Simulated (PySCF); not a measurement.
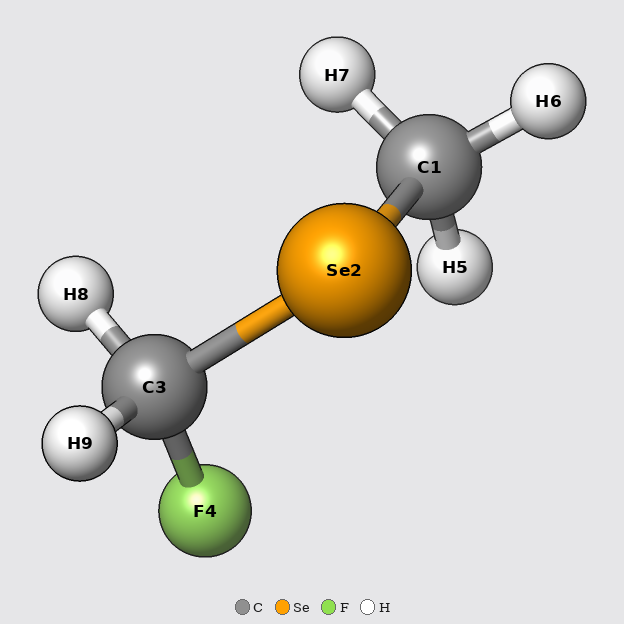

The atoms are numbered. The computed structure is the end point of a PBE0-D3(BJ)/def2-SVP optimisation. No frequency run is at hand to confirm it as a minimum.

What is the geometry at C1?

C1 has 4 neighbours (Se2 at 1.94, H5 at 1.10, H6 at 1.10, H7 at 1.10 Å); the arrangement is tetrahedral.

How are the neighbours of atom 3 arranged?

C3 has 4 neighbours (Se2 at 1.94, F4 at 1.36, H8 at 1.10, H9 at 1.10 Å); the arrangement is tetrahedral.

Describe the coordination of atom 2.

Se2 has 2 neighbours (C1 at 1.94, C3 at 1.94 Å); the arrangement is bent.

What is the dihedral angle C1–Se2–C3–F4?

66° in size, that is gauche.

The PBE0-D3(BJ)/def2-SVP geometry optimisation behind this (9 atoms in its input) needed 13 s (wall time) on one thread (processor not recorded).
